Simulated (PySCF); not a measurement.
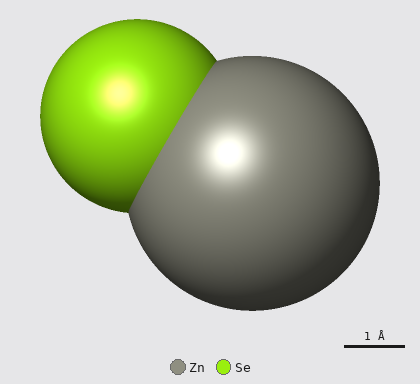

A diatomic species, drawn at its CCSD/3-21G bond length. Charge 0, singlet. Program: PySCF 2.14.0; non-relativistic.

Give the equilibrium distance, the harmonic wavenumber and the dissociation energy to ground-configuration atoms with BP86/3-21G; CCSD(T)/3-21G; CCSD/3-21G; HF/3-21G; MP2/3-21G; PBE0/3-21G; r2SCAN/3-21G.

The species is ZnSe.

```csv
level,r_e (Å),ω_e (cm⁻¹),D_e (eV)
BP86/3-21G,2.158,337,2.60
CCSD(T)/3-21G,2.244,301,1.16
CCSD/3-21G,2.249,293,1.04
HF/3-21G,2.237,296,0.12
MP2/3-21G,2.215,328,1.25
PBE0/3-21G,2.168,331,2.09
r2SCAN/3-21G,2.154,345,2.52
```
